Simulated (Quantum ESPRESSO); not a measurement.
# Band gap under strain: Sc₂CCl₂ MXene monolayer

Runs of a Sc₂CCl₂ MXene monolayer, by PBEsol in Quantum ESPRESSO; each point is a run of its own.

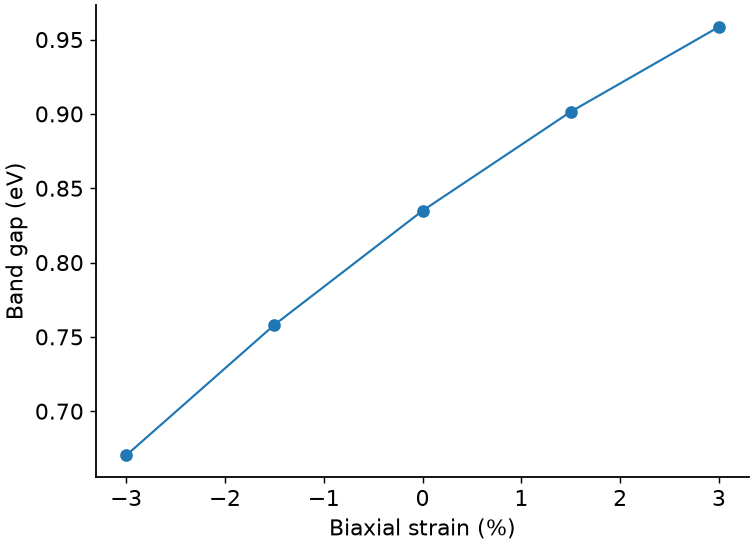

The gap is 0.83 eV in the starting cell, from which the strain counts, 0.67 eV at −3 % and 0.96 eV at +3 %. Among these cells the one at −1.5 % has the lowest energy, so the starting cell isn't quite the equilibrium of this functional. The gaps are taken between the mesh's k-points, so a finer mesh can make them a little smaller.

Values given without a source come from calculations.

The run (Quantum ESPRESSO, whole script of 5 runs, PBEsol, Sc2CCl2, k-mesh 12×12×1, cutoff 40 Ry) took 8.5 min on 2 MPI ranks of Intel Xeon Platinum 8488C (Sapphire Rapids), shared host.

[This study's Quantum ESPRESSO runs used version 7.5.]
